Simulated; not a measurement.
```xyz
5

Br   -1.1902    0.0958    1.8250
Si    0.0100   -0.0147   -0.0083
Br    1.8481   -1.1451    0.3881
Br   -1.1442   -1.0228   -1.5784
Br    0.5262    2.0131   -0.6678
```

Geometry: PBE0-D4/def2-TZVP.

All numbers below come from an electronic-structure code, RKS PBE0-D4/def2-TZVPP.

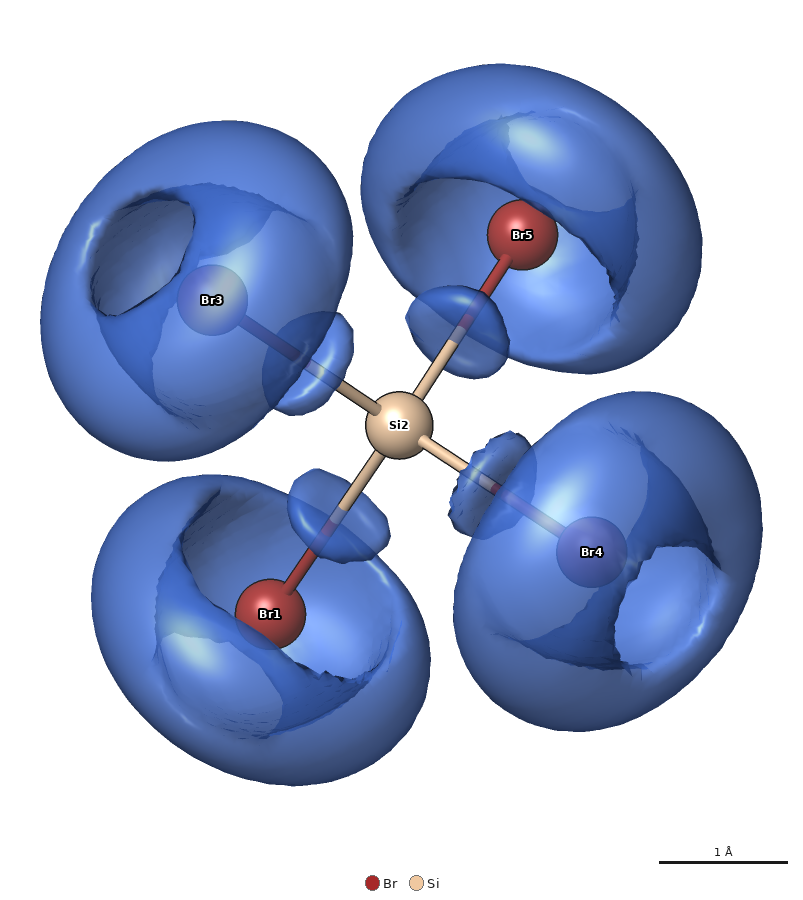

Br₄Si (SMILES Br[Si](Br)(Br)Br). Isosurface of the electron localisation function at 0.8 (blue), seen at an oblique angle. Core shells and regions of very low density are left out.

Q: What do the ELF domains correspond to?

A: The ELF exceeds this value in four regions between bonded Br–Si atoms (shared pairs) and four rings or bowls of non-bonding electrons around Br.

Values along some short contacts:
Si–Br (2.19 Å): the ELF peaks at about 0.85 between the atoms; a shared but strongly polarised pair.

Run time: a run of the PBE0-D4/def2-TZVPP single point behind this (5 atoms in its input) took 11 s of wall time on 2 threads of AMD EPYC 7R13. The host was shared with other jobs. The program was a development build.
